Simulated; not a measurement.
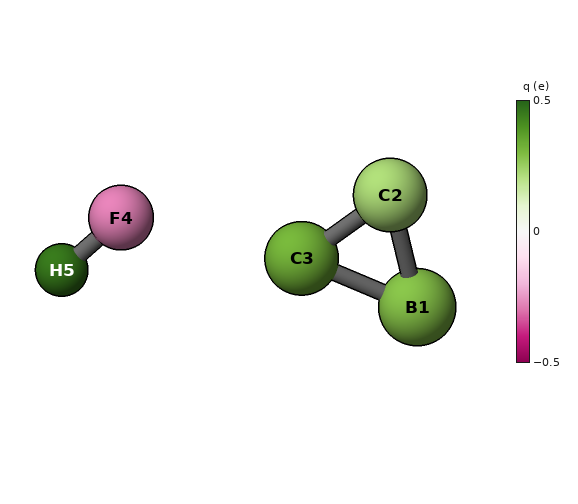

Atoms are coloured by their Mulliken charges. The species has charge +1 and is a spin singlet. The geometry was computed by an optimisation with PBE0-D4/def2-TZVP. No frequency run is at hand to confirm it as a minimum. Method: RKS PBE0-D4/def2-TZVP.

Give the Mulliken charges atom by atom.

```csv
atom,value (e)
B1,0.29
C2,0.22
C3,0.32
F4,−0.28
H5,0.46
```

Mulliken values depend strongly on the basis set and can even reverse the polarity of a bond.

Time and hardware: the PBE0-D4/def2-TZVP run behind this (5 atoms in its input) needed 6 s of wall time on 2 threads of Intel Xeon 6975P-C. The host was shared, and the program was a development build.
